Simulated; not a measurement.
# B(PH3)H3 (BPH₆): geometry optimisation

The task: find the minimum of B(PH3)H3 (BPH₆) nearest to the start.

The runs use an electronic-structure code; RKS r2SCAN0-D4/def2-SVPD.

### 1 Where the work starts

8 atoms, charge 0, spin multiplicity 1.

Atoms are counted from 1 here; the program's logs count them from 0.

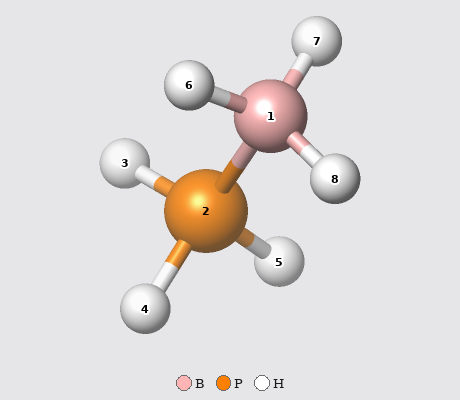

The starting geometry (boron pink, phosphorus orange, hydrogen white); atoms are numbered from 1 in the order of the file.

Geometry (Å):

```
B    -0.0042    0.0092   -1.1072
P     0.0026   -0.0065    0.8158
H     0.6988    1.0358    1.5020
H     0.5663   -1.1369    1.4837
H    -1.2490    0.0641    1.5017
H     1.1836   -0.0537   -1.4023
H    -0.5427    1.0733   -1.3891
H    -0.6554   -0.9854   -1.4047
```

### 2 Relaxation

Input file input.yaml:

```yaml
crystal:
  periodic: [false, false, false]
  atoms:
    - { symbol: B, position_ang: [-0.004186, 0.009234, -1.107232] }
    - { symbol: P, position_ang: [0.002572, -0.006454, 0.815829] }
    - { symbol: H, position_ang: [0.698817, 1.035793, 1.50201] }
    - { symbol: H, position_ang: [0.566303, -1.136899, 1.483742] }
    - { symbol: H, position_ang: [-1.24902, 0.064129, 1.501729] }
    - { symbol: H, position_ang: [1.183603, -0.053719, -1.402288] }
    - { symbol: H, position_ang: [-0.542696, 1.073278, -1.389089] }
    - { symbol: H, position_ang: [-0.655383, -0.985362, -1.404691] }
basis:
  gaussian: { orbitals: def2-SVPD }
hamiltonian:
  xc: { name: r2SCAN0 }
  dispersion: d4
output:
  forces: true
relax:
  f_tol: 0.003
  max_steps: 120
```

Launch:

```
$ dft run input.yaml --threads 1 --pin off --max-ram 2560MiB --backend cpu --events-out ev --progress --plain --runs-dir out
```

What it wrote:

```text
Warning: RAYON_NUM_THREADS=1 ignored (pool sized by the plan → 1); use --threads N
The last accepted step is kept in <dir> (removed where the run ends without a failure and the disk answers)
Engine: dft, aarch64-unknown-linux-gnu
Functional definition: r2SCAN0
  parameter a = 0.25
  parameter k0 = 0.174
  parameter k1 = 0.065
  parameter a1 = 4.9479
  exchange = (1 - a)*r2scan_x(k0 = k0, k1 = k1, a1 = a1) + a*exact_x
  correlation = r2scan_c
788 factors; their error is unknown
mean field evaluation 1: about -10054.8318 eV, gradient 2.7e1 eV
mean field evaluation 2: about -10055.1446 eV, gradient 2.4e1 eV
mean field evaluation 4: about -10057.3585 eV, gradient 2.9e-1 eV
mean field evaluation 8: about -10057.4366 eV, gradient 1.6e-2 eV
mean field -10057.43655761 eV, -369.6039763169 hartree, gradient 1.9e-5 eV, S^2 0.000000; 0 other end points of the search recorded, 0 dependent functions left out
the calculation of the forces begins
reference -10057.43656620 eV, -369.6039766325 hartree; 13, 13 occupied and 79, 79 virtual orbitals, 788 factors
relax step   1: F+E_penalty+E_count = -10057.46646313 eV  Δ(F+E_penalty+E_count) = +0.000e0 eV  max|allowed force component| = 6.456e-1 eV/Å  Δτ_max = 0.0000 Å  (22 SCF iters, accepted)
these checks for a lower state are left out or cut short: starts, cluster_reference, orbital_swaps, neighbouring_geometries, increment
788 factors; their error is unknown
mean field evaluation 16: about -10057.4510 eV, gradient 1.3e-1 eV
mean field -10057.45107792 eV, -369.6045099284 hartree, gradient 1.1e-5 eV, S^2 0.000000; 0 other end points of the search recorded, 0 dependent functions left out
the calculation of the forces begins
reference -10057.45108650 eV, -369.6045102437 hartree; 13, 13 occupied and 79, 79 virtual orbitals, 788 factors
relax step   2: F+E_penalty+E_count = -10057.48097580 eV  Δ(F+E_penalty+E_count) = -1.451e-2 eV  max|allowed force component| = 1.887e-1 eV/Å  Δτ_max = 0.0128 Å  (28 SCF iters, accepted)
these checks for a lower state are left out or cut short: starts, cluster_reference, orbital_swaps, neighbouring_geometries, increment
788 factors; their error is unknown
mean field -10057.45244277 eV, -369.6045600857 hartree, gradient 1.1e-5 eV, S^2 0.000000; 0 other end points of the search recorded, 0 dependent functions left out
the calculation of the forces begins
reference -10057.45245135 eV, -369.6045604010 hartree; 13, 13 occupied and 79, 79 virtual orbitals, 788 factors
relax step   3: F+E_penalty+E_count = -10057.48233489 eV  Δ(F+E_penalty+E_count) = -1.359e-3 eV  max|allowed force component| = 7.372e-3 eV/Å  Δτ_max = 0.0050 Å  (28 SCF iters, accepted)
these checks for a lower state are left out or cut short: starts, cluster_reference, orbital_swaps, neighbouring_geometries, increment
788 factors; their error is unknown
mean field -10057.45245074 eV, -369.6045603787 hartree, gradient 6.7e-5 eV, S^2 0.000000; 0 other end points of the search recorded, 0 dependent functions left out
the calculation of the forces begins
reference -10057.45245932 eV, -369.6045606940 hartree; 13, 13 occupied and 79, 79 virtual orbitals, 788 factors
relax step   4: F+E_penalty+E_count = -10057.48234423 eV  Δ(F+E_penalty+E_count) = -9.338e-6 eV  max|allowed force component| = 1.055e-3 eV/Å  Δτ_max = 0.0011 Å  (19 SCF iters, accepted)
788 factors; their error is unknown
mean field evaluation 32: about -10057.3745 eV, gradient 1.4e-1 eV
mean field -10057.45245074 eV, -369.6045603787 hartree, gradient 6.7e-5 eV, S^2 0.000000; 1 other end points of the search recorded, 0 dependent functions left out
the calculation of the forces begins
reference -10057.45245932 eV, -369.6045606940 hartree; 13, 13 occupied and 79, 79 virtual orbitals, 788 factors
Total energy: -10057.48235281 eV, -369.6056592593 hartree
Atom 0 at    -0.003936     0.009088    -1.100967 Å, force     0.000293    -0.000242    -0.000026 eV/Å
Atom 1 at     0.002749    -0.006668     0.821987 Å, force     0.000407    -0.000002     0.001055 eV/Å
Atom 2 at     0.691456     1.028322     1.488559 Å, force    -0.000360     0.000275     0.000493 eV/Å
Atom 3 at     0.563221    -1.126685     1.471031 Å, force     0.000283     0.000158     0.000602 eV/Å
Atom 4 at    -1.238999     0.061820     1.487747 Å, force    -0.000081    -0.000392     0.000118 eV/Å
Atom 5 at     1.172732    -0.055055    -1.393814 Å, force    -0.000126    -0.000360    -0.000764 eV/Å
Atom 6 at    -0.536072     1.064411    -1.379277 Å, force     0.000148     0.000362    -0.000620 eV/Å
Atom 7 at    -0.651142    -0.975233    -1.395256 Å, force    -0.000565     0.000200    -0.000859 eV/Å
Dipole moment:     0.002987    -0.007047     0.860266 e Å
```

Run time: 16 s. Hardware: 1 thread of Arm Neoverse V2, shared host; peak memory 0.16 GiB.

Relaxation path:

```csv
step,energy from step 1 (eV),largest force component (eV/Å)
1,0.0000,0.6456
2,-0.0145,0.1887
3,-0.0159,0.0074
4,-0.0159,0.0011
```

Bonds that changed most:

```csv
bond,before (Å),after (Å),change (Å)
P2–H5,1.429,1.411,-0.018
P2–H3,1.429,1.411,-0.018
P2–H4,1.429,1.411,-0.018
B1–H6,1.226,1.214,-0.011
B1–H8,1.225,1.214,-0.011
B1–H7,1.225,1.214,-0.011
B1–P2,1.923,1.923,-0.000
```

### 3 What came out

| quantity | value |
| --- | --- |
| energy gained | 0.0159 eV |
| root mean square move | 0.014 Å |
| dipole moment | 4.13 D |

Bond lengths: B1–P2 1.923 Å, B1–H6 1.214 Å, B1–H7 1.214 Å, B1–H8 1.214 Å, P2–H3 1.411 Å, P2–H4 1.411 Å, P2–H5 1.411 Å. Angles: P2–B1–H6 103.7°, P2–B1–H7 103.8°, P2–B1–H8 103.7°, H6–B1–H7 114.5°, H6–B1–H8 114.5°, H7–B1–H8 114.5°, B1–P2–H3 117.9°, B1–P2–H4 117.9°, B1–P2–H5 117.9°, H3–P2–H4 99.9°, H3–P2–H5 99.9°, H4–P2–H5 99.9°. No frequencies were computed here.
